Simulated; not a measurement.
# Relaxation around Cu on the Li site in LiCl

Cu on the Li site in LiCl, a crystal with space group Fm3̄m: charge state +2, in a supercell of 64 atoms whose total spin moment was set to 2 μB. The atoms were relaxed with PBE+U.

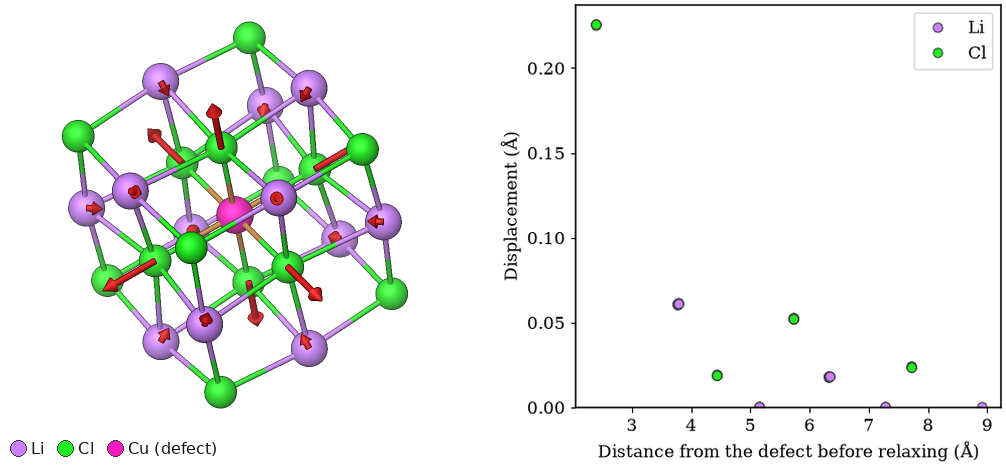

Left: the surroundings of the defect before relaxing, with arrows 7 times as long as the displacements. Right: how far each other atom moves.

The nearest neighbours of the Cu atom are six Cl. Their distance from it grows from 2.39 to 2.61 Å on average. The largest displacement of another atom is 0.23 Å; beyond 5.1 Å, half the shortest distance between a defect and its periodic image, no atom moves by more than 0.06 Å.

The run (relaxation of atoms, from a saved state, PBE+U, spin-polarised, Li31CuCl32, 64 atoms, charge +2, k-mesh 1×1×1, cutoff 420 eV) took 56 s on 4 threads of Arm Neoverse V2, shared host. The earlier runs whose files it reads are not counted.
